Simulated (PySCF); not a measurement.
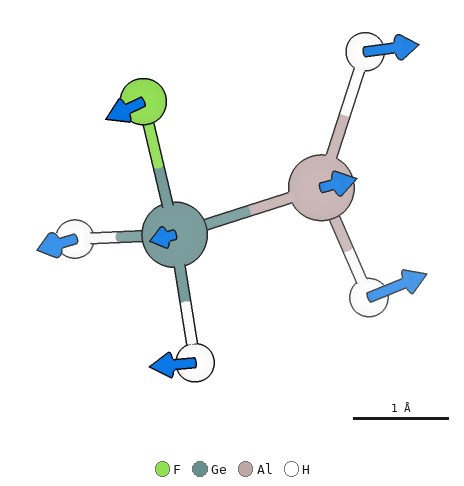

A relaxation of AlGeH4F. The starting structure is drawn; blue arrows show the displacements, at their true length. The two geometries are superimposed by the best rigid fit.

The picture is a ball-and-stick view, seen at a tilt.

It is one of the separated reactants of a reaction.

The calculation used RKS PBE-D4/def2-SVP, density fitting (PySCF 2.14.0). 

**What did the optimiser do to the structure, and how much energy did it gain?**

After 13 geometry steps the energy has fallen by 583.1 kJ/mol. The atom that moves furthest after the best rigid fit is an H atom (0.71 Å). By element the largest moves are H 0.71 Å, F 0.47 Å, Al 0.44 Å, Ge 0.31 Å. Some distances before and after: Al–Ge 1.752 → 2.498 Å, F–Ge 1.832 → 1.778 Å, Al–H 1.583 → 1.603 Å, Ge–H 1.582 → 1.563 Å. Bond angles that change, for instance: H–Al–H 139.9° → 120.9°, Ge–Al–H 107.6° → 118.9°, H–Ge–H 116.3° → 107.0°. The run took 58 s on 2 threads of INTEL XEON PLATINUM 8581C @ 2.30GHz, on a shared host.

Hardware used: 2 threads of Intel Xeon Platinum 8581C. The machine was shared with other jobs.
